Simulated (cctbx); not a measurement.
# Structure factors of MgO: free atoms against the crystal

MgO in the cubic space group Fm3̄m, a = 4.251 Å. Static structure factors of the conventional cell, from a PBE density from GPAW (a 550 eV cutoff and 8 × 8 × 8 k-points), are set against those of free spherical atoms at the same places. The geometry is the one relaxed with PBE. The right panel gives the relative changes of the structure factors for X-rays and for electrons, without the weakest reflections.

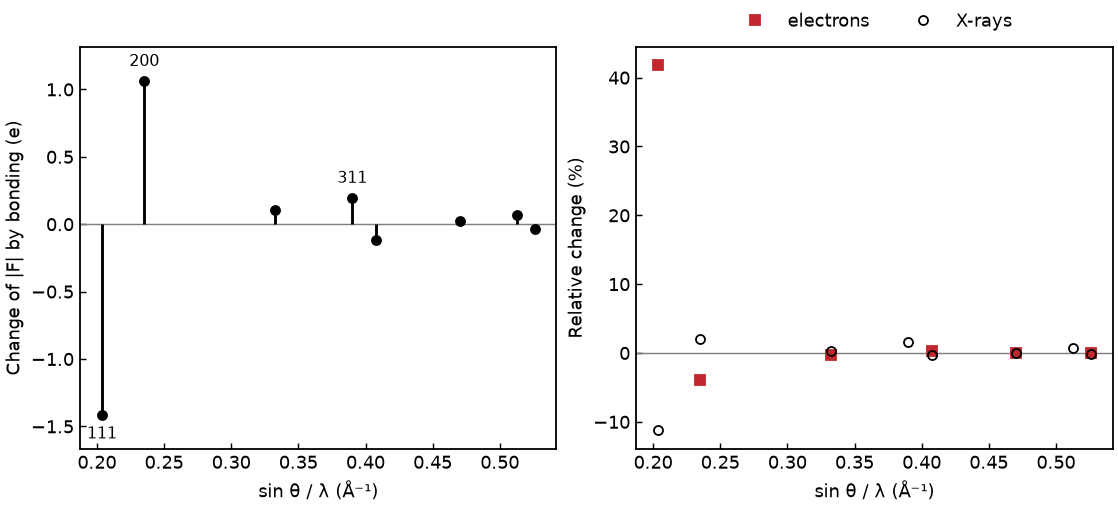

Among the reflections shown the largest change is on 111: |F| goes from 12.60 to 11.19 e, a change of −11.2 %. Past 0.33 Å⁻¹ no reflection shown changes by more than 0.20 e. Bonding rearranges the outer electrons, which are spread out and therefore scatter to small angles alone. Electrons feel the nuclei and the electrons together, and at low angles the two nearly cancel, so the same change of density weighs more: for electrons the structure factor of 111 changes by 41.8 %, for X-rays by −11.2 %.

Unless a measurement is named, the values are calculated.

Measured cost of this study's runs, whether or not they are used above (MgO), on shared hosts:

| program | run | level | atoms | k-mesh | cutoff | hardware | wall time |
| --- | --- | --- | --- | --- | --- | --- | --- |
| GPAW | SCF and density | PBE | 2 | 8×8×8 | 550 eV | 4 MPI ranks of Arm Neoverse V2 | 4.2 s |
| cctbx | structure factors | – | – | – | – | 1 thread of Arm Neoverse V2 | 0.19 s |

Each time is that of one step. Some steps read the files of earlier runs, which need not all be listed here.
